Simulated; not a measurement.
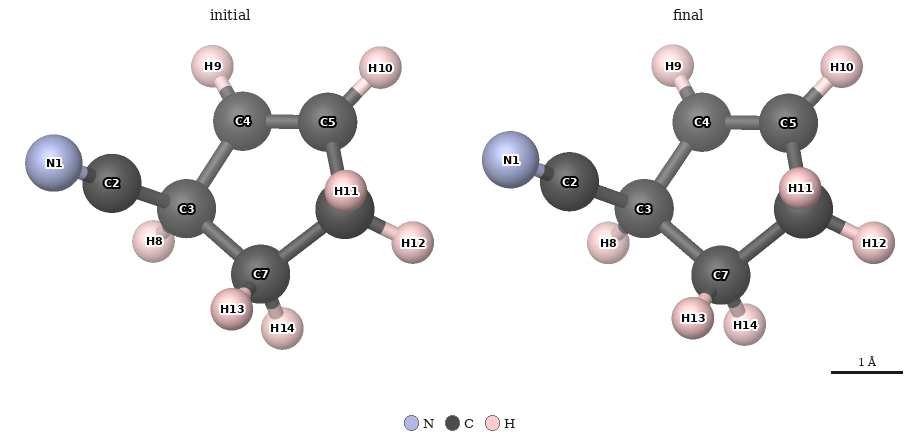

The structure of C₆H₇N (coarse preliminary run) before (left) and after (right) a relaxation, at one scale.

The picture is a ball-and-stick view, seen at a tilt.

The start comes from a force field.

Computed with RKS PBE-D4/def2-SVP.

Input file:
```yaml
crystal:
  periodic: [false, false, false]
  atoms:
    - {symbol: N, position_ang: [2.071200, -0.447780, 2.247910]}
    - {symbol: C, position_ang: [1.074080, -0.453590, 1.688100]}
    - {symbol: C, position_ang: [-0.174480, -0.451890, 0.961230]}
    - {symbol: C, position_ang: [-0.604220, 0.973160, 0.704050]}
    - {symbol: C, position_ang: [-0.470510, 1.300360, -0.568480]}
    - {symbol: C, position_ang: [0.060040, 0.172530, -1.400270]}
    - {symbol: C, position_ang: [-0.001870, -1.042170, -0.458670]}
    - {symbol: H, position_ang: [-0.908880, -1.005820, 1.556300]}
    - {symbol: H, position_ang: [-0.936550, 1.606030, 1.507630]}
    - {symbol: H, position_ang: [-0.690230, 2.261460, -0.999530]}
    - {symbol: H, position_ang: [1.086910, 0.391670, -1.706050]}
    - {symbol: H, position_ang: [-0.528310, 0.020340, -2.306150]}
    - {symbol: H, position_ang: [0.890130, -1.663560, -0.528890]}
    - {symbol: H, position_ang: [-0.867320, -1.660730, -0.697180]}
basis:
  gaussian: {orbitals: def2-SVP}
hamiltonian: {xc: pbe, dispersion: d4}
relax: {f_tol: 0.03, max_steps: 200}
```

Launched with:
```bash
dft run in.yaml --threads 2 --pin off --events-out ev --progress --plain --max-ram 22528MiB --backend cpu
```

Q: What changed between the two?

A: H13 moves most after the best rigid fit: 0.15 Å. Largest moves by element: H 0.15 Å, N 0.09 Å, C 0.06 Å. Some distances before and after: N1–C2 1.144 → 1.172 Å, C2–C3 1.445 → 1.471 Å, C4–C5 1.321 → 1.346 Å, C4–H9 1.076 → 1.099 Å. Over 6 geometry steps the energy falls by 0.159 eV. The largest force component goes from 3.1 to 0.021 eV/Å. The run took about 30 core-seconds on a shared host.

Hardware: 2 threads of AMD EPYC 7R13. The machine was shared, and the program was a development build.
